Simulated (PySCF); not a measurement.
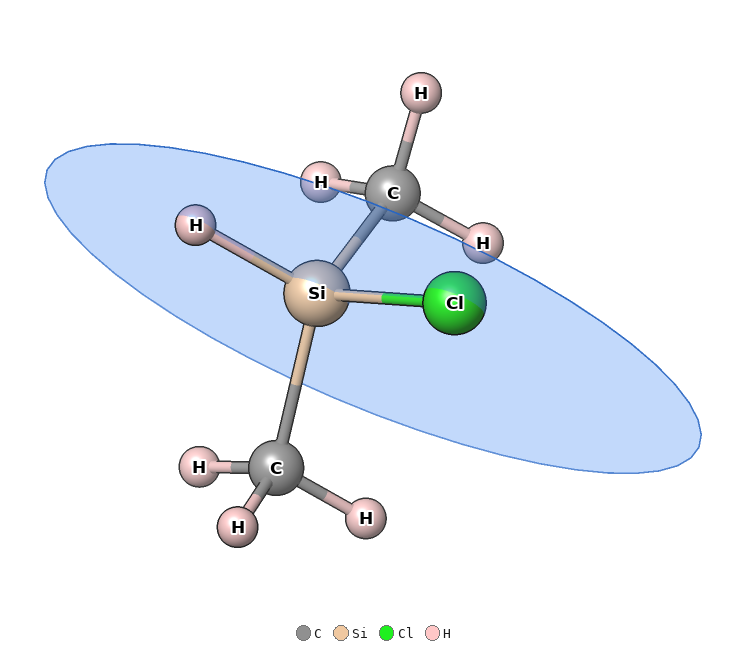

All proper rotation axes (lines) and mirror planes (discs) of the structure are drawn in. Distant atoms are faded towards the background colour. The geometry was computed by an optimisation with PBE0-D3(BJ)/def2-SVP. No frequency run is at hand to confirm it as a minimum.

### Name the symmetry elements and the point group.

It has 1 mirror plane. Point group Cs. The group has 2 operations. The geometry is achiral, and symmetry allows a dipole moment.

Timing: the PBE0-D3(BJ)/def2-SVP geometry optimisation behind this (11 atoms in its input) needed 21 s (wall time) on one thread of Arm Neoverse V1, with a peak memory of 0.41 GiB. The host was shared with other jobs, which can slow a run.
